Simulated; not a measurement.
# Layer-resolved density of states of Te/Mo(110)

The density of states of Te/Mo(110), projected onto the atoms of each layer (LDA, 6 × 6 k-points in the plane). Symbols along the top name the layers, the dashed line is the Fermi level. The brightest or darkest 1 % of values share one colour.

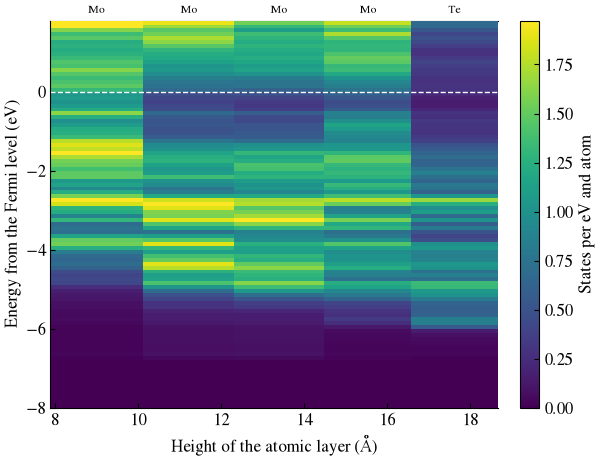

Within 1 eV of the Fermi level the Mo layer at 9.0 Å has the most states, 1.28 per eV and atom, and the Te layer at 17.6 Å the fewest, 0.28. There is one Te atom to 14.0 Å² of surface. Te sits on the upper face alone, in hollows; whether it would rather sit elsewhere isn't told here. The lower face is bare. Only some of the empty bands were computed, so the map stops below the last of them and may lack states near its top. Spin–orbit coupling is left out.

Cost of the run (relaxation of atoms and DOS, LDA, TeMo8, 18 atoms, k-mesh 6×6×1, cutoff 420 eV): 5.7 min of wall time on 4 threads of Arm Neoverse V2, shared host.
